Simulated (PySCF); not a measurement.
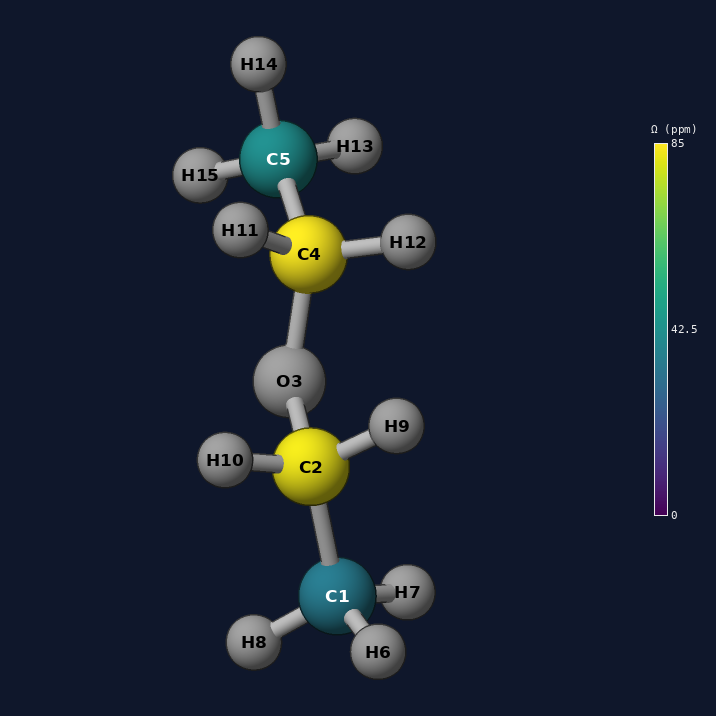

The C atoms are coloured by the span of their shielding tensor. Geometry: a frame of a GFN2-xTB molecular-dynamics simulation, not a minimum. Level of theory: GIAO PBE0/pcSseg-1 NMR shielding, non-relativistic, gas phase (PySCF 2.14.0). Principal shieldings σ11 ≤ σ22 ≤ σ33, span Ω = σ33 − σ11, skew κ = 3(σiso − σ22)/Ω.

Give the shielding tensors of the C atoms.

| atom | σ11 | σ22 | σ33 | σiso | Ω | κ |
| --- | --- | --- | --- | --- | --- | --- |
| C1 | 154.2 | 168.5 | 189.3 | 170.7 | 35.1 | 0.18 |
| C2 | 77.4 | 98.7 | 160.4 | 112.2 | 83.0 | 0.49 |
| C4 | 78.1 | 102.9 | 162.2 | 114.4 | 84.2 | 0.41 |
| C5 | 152.7 | 166.1 | 194.5 | 171.1 | 41.7 | 0.36 |

Shieldings and span in ppm.

The PBE0/pcSseg-1 NMR shielding run behind this (15 atoms in its input) took 24 s of wall time on one thread (processor not recorded).
